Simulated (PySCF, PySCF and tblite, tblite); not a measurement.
# C5H3NO3: a path driven as rotation about a bond, and NMR exchange, part 2 of 2

PySCF and tblite. Atoms count from 0. The steps go on from the part before.

## 7. Shieldings, start: PBE0/pcSseg-1

What the job is given:

```
{"job": {"kind": "nmr", "xc": "PBE0", "basis": "pcSseg-1", "pop": false}, "charge": 0, "multiplicity": 1}
N      2.797233    -0.028103     0.383713
C      1.492268    -0.221836     0.621450
O      1.009347    -0.697726     1.620519
C      0.645714     0.249175    -0.592800
O      1.171347     0.626420    -1.612982
C     -0.752871     0.176856    -0.345701
C     -1.925249     0.101477    -0.048168
C     -3.310629    -0.033779     0.268830
O     -4.033500     0.826144     0.685301
H      3.488472    -0.289240     1.066373
H      3.080777     0.359186    -0.503673
H     -3.661711    -1.069258     0.077486
```

The program printed:

```text
coarse grid: 11616 points
cycle   1  E = -471.6783732556  dE =  1.979e+00  |g| = 1.320e+00  |ddm| = 3.747e+00
cycle   2  E = -470.2449775576  dE =  1.433e+00  |g| = 3.006e+00  |ddm| = 4.605e+00
cycle   3  E = -472.0142319017  dE = -1.769e+00  |g| = 1.893e-01  |ddm| = 3.533e+00
cycle   4  E = -472.0183160317  dE = -4.084e-03  |g| = 1.469e-01  |ddm| = 2.992e-01
cycle   5  E = -472.0226243538  dE = -4.308e-03  |g| = 5.711e-02  |ddm| = 1.337e-01
cycle   6  E = -472.0233441625  dE = -7.198e-04  |g| = 1.770e-02  |ddm| = 5.653e-02
cycle   7  E = -472.0234144027  dE = -7.024e-05  |g| = 5.760e-03  |ddm| = 1.591e-02
cycle   8  E = -472.0234199996  dE = -5.597e-06  |g| = 2.316e-03  |ddm| = 5.842e-03
final grid: 116776 points
cycle   9  E = -472.1065285408  dE =  2.511e-05  |g| = 1.951e-02  |ddm| = 5.833e-02
cycle  10  E = -472.1062677738  dE =  2.608e-04  |g| = 4.211e-02  |ddm| = 4.829e-02
cycle  11  E = -472.1065984078  dE = -3.306e-04  |g| = 1.182e-03  |ddm| = 3.415e-02
cycle  12  E = -472.1065986477  dE = -2.399e-07  |g| = 4.433e-04  |ddm| = 1.132e-03
cycle  13  E = -472.1065986830  dE = -3.529e-08  |g| = 2.344e-04  |ddm| = 4.766e-04
cycle  14  E = -472.1065986954  dE = -1.246e-08  |g| = 5.191e-05  |ddm| = 1.849e-04
cycle  15  E = -472.1065986959  dE = -4.707e-10  |g| = 2.350e-05  |ddm| = 6.317e-05
converged SCF energy = -472.1065986959

GIAO shielding tensors (ppm)
atom      isotropic    diamagn.    paramagn.     s11        s22        s33       span
  0 N      159.844     323.078    -163.234     61.948    191.065    226.519    164.571
  1 C       26.304     249.681    -223.377    -72.780     62.282     89.410    162.190
  2 O      -49.753     402.785    -452.538   -274.400   -225.496    350.637    625.037
  3 C        5.028     254.553    -249.525    -89.286     19.047     85.322    174.607
  4 O     -320.151     399.495    -719.647   -873.585   -456.619    369.750   1243.335
  5 C       88.746     252.142    -163.396     23.207     33.149    209.883    186.676
  6 C       80.467     258.208    -177.741     14.020     17.824    209.558    195.538
  7 C        8.264     251.178    -242.914    -88.356     11.115    102.034    190.390
  8 O     -411.821     396.483    -808.304  -1158.714   -502.636    425.886   1584.600
  9 H       27.042      28.767      -1.725     23.287     23.428     34.412     11.125
 10 H       24.938      32.358      -7.420     18.755     25.214     30.844     12.089
 11 H       21.877      26.845      -4.968     19.663     20.881     25.086      5.423
```

Wall time 13 s (1 thread of Arm Neoverse V2, shared host); peak memory 0.75 GiB.

Key values: HOMO -7.92 eV, LUMO -3.17 eV; dipole 3.42 D.

## 8. Shieldings: PBE0/pcSseg-1

What the job is given:

```
{"job": {"kind": "nmr", "xc": "PBE0", "basis": "pcSseg-1", "pop": false}, "charge": 0, "multiplicity": 1}
N      2.285687     0.557198     0.683204
C      1.567207    -0.632288     0.418900
O      1.552686    -1.628890     1.077986
C      0.771793    -0.466514    -0.900950
O      1.268184    -0.587136    -1.986016
C     -0.581300    -0.146635    -0.586021
C     -1.702313     0.082037    -0.183230
C     -3.041711     0.322292     0.247338
O     -3.503115     1.381333     0.568716
H      2.004426     0.952201     1.577398
H      3.279963     0.353540     0.760928
H     -3.634463    -0.615439     0.253939
```

The program printed:

```text
coarse grid: 11616 points
cycle   1  E = -471.6278908059  dE =  1.947e+00  |g| = 1.336e+00  |ddm| = 3.636e+00
cycle   2  E = -470.0969024640  dE =  1.531e+00  |g| = 3.105e+00  |ddm| = 4.632e+00
cycle   3  E = -471.9706732464  dE = -1.874e+00  |g| = 2.202e-01  |ddm| = 3.588e+00
cycle   4  E = -471.9761630657  dE = -5.490e-03  |g| = 1.694e-01  |ddm| = 3.494e-01
cycle   5  E = -471.9816834839  dE = -5.520e-03  |g| = 6.277e-02  |ddm| = 1.576e-01
cycle   6  E = -471.9825103706  dE = -8.269e-04  |g| = 1.774e-02  |ddm| = 5.930e-02
cycle   7  E = -471.9825759339  dE = -6.556e-05  |g| = 6.344e-03  |ddm| = 1.485e-02
cycle   8  E = -471.9825825064  dE = -6.573e-06  |g| = 2.885e-03  |ddm| = 6.708e-03
final grid: 116776 points
cycle   9  E = -472.0661702156  dE =  3.340e-05  |g| = 2.078e-02  |ddm| = 5.732e-02
cycle  10  E = -472.0658640717  dE =  3.061e-04  |g| = 4.541e-02  |ddm| = 5.031e-02
cycle  11  E = -472.0662482555  dE = -3.842e-04  |g| = 2.211e-03  |ddm| = 3.571e-02
cycle  12  E = -472.0662492293  dE = -9.738e-07  |g| = 5.721e-04  |ddm| = 1.809e-03
cycle  13  E = -472.0662492907  dE = -6.142e-08  |g| = 2.470e-04  |ddm| = 5.662e-04
cycle  14  E = -472.0662493043  dE = -1.359e-08  |g| = 5.354e-05  |ddm| = 2.113e-04
cycle  15  E = -472.0662493047  dE = -4.085e-10  |g| = 3.316e-05  |ddm| = 7.073e-05
cycle  16  E = -472.0662493049  dE = -2.258e-10  |g| = 5.079e-06  |ddm| = 3.285e-05
converged SCF energy = -472.0662493049

GIAO shielding tensors (ppm)
atom      isotropic    diamagn.    paramagn.     s11        s22        s33       span
  0 N      196.186     318.921    -122.735    147.321    197.113    244.124     96.802
  1 C       -4.347     253.049    -257.396   -107.891     15.745     79.106    186.997
  2 O     -290.970     400.786    -691.757   -723.114   -447.857    298.060   1021.174
  3 C        4.362     248.794    -244.432    -91.799     12.962     91.922    183.721
  4 O     -319.273     395.543    -714.816   -905.974   -432.889    381.045   1287.020
  5 C       91.173     258.612    -167.439     22.849     36.876    213.795    190.947
  6 C       82.264     258.085    -175.821     15.636     26.583    204.571    188.935
  7 C        7.591     250.509    -242.918    -88.566      8.908    102.430    190.996
  8 O     -419.198     398.022    -817.220  -1176.349   -504.868    423.623   1599.972
  9 H       29.456      30.661      -1.204     24.678     26.152     37.540     12.862
 10 H       29.105      27.720       1.385     24.298     25.322     37.694     13.396
 11 H       21.893      26.330      -4.436     19.648     20.935     25.097      5.448
```

It took 14 s on 1 thread of Arm Neoverse V2, shared host; peak memory 0.76 GiB.

This run: HOMO -8.01 eV, LUMO -2.88 eV; dipole 2.04 D.

## 9. Single-point energy, saddle of leg 1: PBE0/pcSseg-1

What the job is given:

```
{"job": {"kind": "sp", "xc": "PBE0", "basis": "pcSseg-1", "pop": false}, "charge": 0, "multiplicity": 1}
N      2.859041     0.070757     0.476833
C      1.484899    -0.193581     0.608156
O      0.958473    -0.569469     1.609843
C      0.680484     0.019683    -0.729171
O      1.272429     0.148595    -1.773456
C     -0.721285     0.036516    -0.523736
C     -1.891690     0.050702    -0.203143
C     -3.279445     0.016373     0.122583
O     -3.980499     0.959388     0.359020
H      3.263119    -0.535235    -0.233904
H      3.011725     1.023685     0.155506
H     -3.657250    -1.027414     0.131469
```

The program printed:

```text
coarse grid: 11616 points
cycle   1  E = -471.6363852892  dE =  1.937e+00  |g| = 1.330e+00  |ddm| = 3.742e+00
cycle   2  E = -470.1890114078  dE =  1.447e+00  |g| = 3.038e+00  |ddm| = 4.685e+00
cycle   3  E = -471.9781401539  dE = -1.789e+00  |g| = 2.021e-01  |ddm| = 3.493e+00
cycle   4  E = -471.9809800948  dE = -2.840e-03  |g| = 1.837e-01  |ddm| = 3.952e-01
cycle   5  E = -471.9878694050  dE = -6.889e-03  |g| = 5.852e-02  |ddm| = 1.762e-01
cycle   6  E = -471.9885432370  dE = -6.738e-04  |g| = 1.614e-02  |ddm| = 5.414e-02
cycle   7  E = -471.9885947724  dE = -5.154e-05  |g| = 6.988e-03  |ddm| = 1.689e-02
cycle   8  E = -471.9886033972  dE = -8.625e-06  |g| = 2.851e-03  |ddm| = 6.939e-03
final grid: 116776 points
cycle   9  E = -472.0712502122  dE =  3.117e-05  |g| = 2.056e-02  |ddm| = 5.906e-02
cycle  10  E = -472.0709663265  dE =  2.839e-04  |g| = 4.390e-02  |ddm| = 4.799e-02
cycle  11  E = -472.0713266621  dE = -3.603e-04  |g| = 2.394e-03  |ddm| = 3.429e-02
cycle  12  E = -472.0713278415  dE = -1.179e-06  |g| = 5.549e-04  |ddm| = 2.339e-03
cycle  13  E = -472.0713278980  dE = -5.651e-08  |g| = 2.500e-04  |ddm| = 5.293e-04
cycle  14  E = -472.0713279122  dE = -1.415e-08  |g| = 5.921e-05  |ddm| = 2.439e-04
cycle  15  E = -472.0713279128  dE = -5.740e-10  |g| = 3.174e-05  |ddm| = 7.711e-05
cycle  16  E = -472.0713279130  dE = -2.045e-10  |g| = 6.260e-06  |ddm| = 3.614e-05
converged SCF energy = -472.0713279130
```

It took 7.3 s on 1 thread of Arm Neoverse V2, shared host; peak memory 0.61 GiB.

Key values: HOMO -8.13 eV, LUMO -3.49 eV; dipole 2.23 D.

## 10. Barriers, rates and exchange

What the job is given:

```
{"job": {"smiles": "NC(=O)C(=O)C#CC=O", "charge": 0, "mult": 1, "motion": "rotation", "what": "amide", "atoms": [1, 0], "drives": [{"terms": [["t", [2, 1, 0, 9], 0.25], ["t", [2, 1, 0, 10], 0.25], ["t", [3, 1, 0, 9], 0.25], ["t", [3, 1, 0, 10], 0.25]], "by": 180, "n": 12}], "flip": [1, 0], "study": "path", "level": {"kind": "nmr", "xc": "PBE0", "basis": "pcSseg-1"}, "fields": [80, 500, 700], "first": 0, "seed": 514, "kind": "path"}, "charge": 0, "multiplicity": 1}
N      2.797233    -0.028103     0.383713
C      1.492268    -0.221836     0.621450
O      1.009347    -0.697726     1.620519
C      0.645714     0.249175    -0.592800
O      1.171347     0.626420    -1.612982
C     -0.752871     0.176856    -0.345701
C     -1.925249     0.101477    -0.048168
C     -3.310629    -0.033779     0.268830
O     -4.033500     0.826144     0.685301
H      3.488472    -0.289240     1.066373
H      3.080777     0.359186    -0.503673
H     -3.661711    -1.069258     0.077486
```

The program printed:

```text
stationary points (kcal/mol above the start)
  n  kind          group   xTB      DFT    lowest mode
  0  minimum      C1       0.00     0.00      40.4
  1  saddle       C1      20.36    22.09    -520.1
  2  saddle       C1      20.24    25.29    -521.9
  3  minimum      C1       0.00     0.00      40.2

GFN2-xTB energies: T/K, barrier G, reaction G (kcal/mol), k forward, k back (1/s)
 150.00    19.22     0.00   9.28e-16   9.32e-16
 200.00    19.17     0.00   1.44e-08   1.44e-08
 250.00    19.14     0.00   0.000305   0.000306
 298.15    19.12     0.00      0.192      0.192
 350.00    19.11     0.00       27.3       27.4
 400.00    19.12     0.00        967        968
 500.00    19.17     0.00   1.43e+05   1.43e+05

PBE0/pcSseg-1 + D3(BJ) energies: T/K, barrier G, reaction G (kcal/mol), k forward, k back (1/s)
 150.00    21.16     0.00   9.14e-19   9.17e-19
 200.00    21.15     0.00   6.48e-11    6.5e-11
 250.00    21.15     0.00   3.41e-06   3.41e-06
 298.15    21.16     0.00    0.00386    0.00386
 350.00    21.19     0.00      0.869       0.87
 400.00    21.23     0.00         43         43
 500.00    21.35     0.00   1.03e+04   1.03e+04
```

Barriers by level (kcal/mol; entropies in cal/(mol K)). Zero-point and thermal terms come from xTB in every row. ΔG‡ leaves symmetry out; the rate counts equivalent paths (a factor of 2) and all 2 saddles; effective ΔG‡, where given, is the barrier that would give that rate by Eyring's equation alone:

```tsv
level	ΔE‡	with zero-point	ΔH‡	ΔS‡	ΔG‡ (298 K)	ΔE of reaction	k at 298 K (1/s)	effective ΔG‡
GFN2-xTB	20.24	19.32	19.24	0.4	19.12	0.00	0.19	18.43
PBE0/pcSseg-1 + D3(BJ)	22.09	21.23	21.05	-0.4	21.16	0.00	0.0039	20.75
```

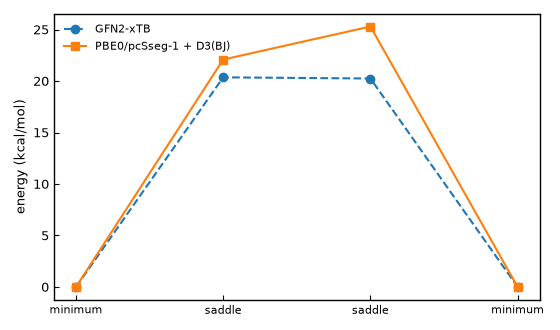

The xTB stationary points, at both levels.

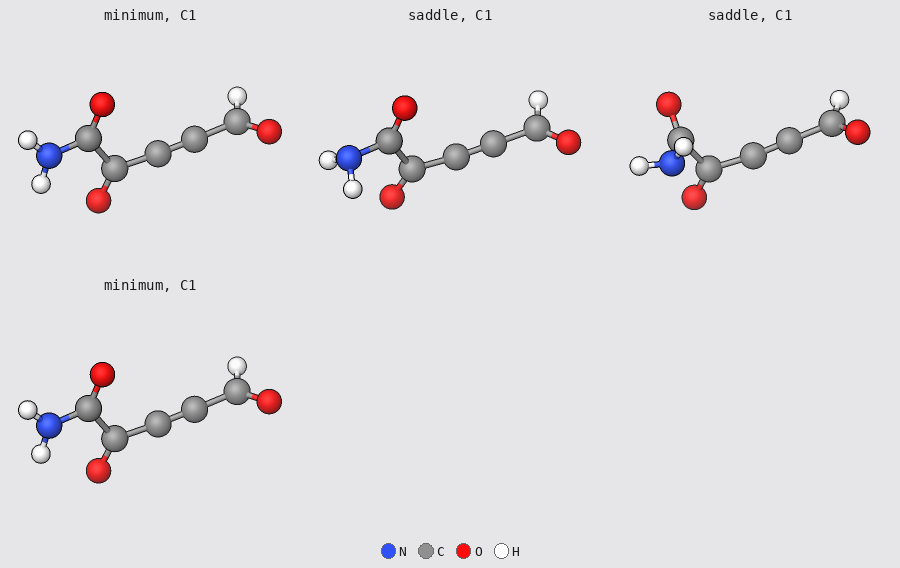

The stationary points in order.

Sites that the driver pairs across this motion, and where their lines would merge (no couplings; faster rotations or exchange between molecules can average them sooner):

```tsv
nucleus	sites: shielding (ppm)	proton frequency (MHz)	spread (Hz)	coalescence (K)	lines at 298 K
1H	H9: 27.04; H10: 24.94	80	168	434	2
1H	H9: 27.04; H10: 24.94	500	1052	468	2
1H	H9: 27.04; H10: 24.94	700	1473	475	2
```

## 11. What came out

The summary covers parts 1 to 2.

| quantity | value |
| --- | --- |
| barrier (PBE0/pcSseg-1 + D3(BJ)) | ΔE‡ 22.1, ΔG‡(298 K) 21.2 kcal/mol |
| barrier (GFN2-xTB) | ΔE‡ 20.2 kcal/mol |
| rate at 298 K | 0.0039 s⁻¹ |
| end of the path | the start, renumbered or mirrored |
| coalescence of 1H H9 | 475 K at 700 MHz |

**Reading.** The barrier is 22.1 kcal/mol at the DFT level (xTB: 20.2); with thermal terms and the count of paths the DFT value gives a rate of 0.0039 s⁻¹ at 298 K. An error of 1.4 kcal/mol changes that rate tenfold. The 1H lines of H9 and its partners, 1473 Hz apart at 700 MHz, merge at 475 K, so by this path alone the exchange at 298 K is slow for them; other paths were not followed.
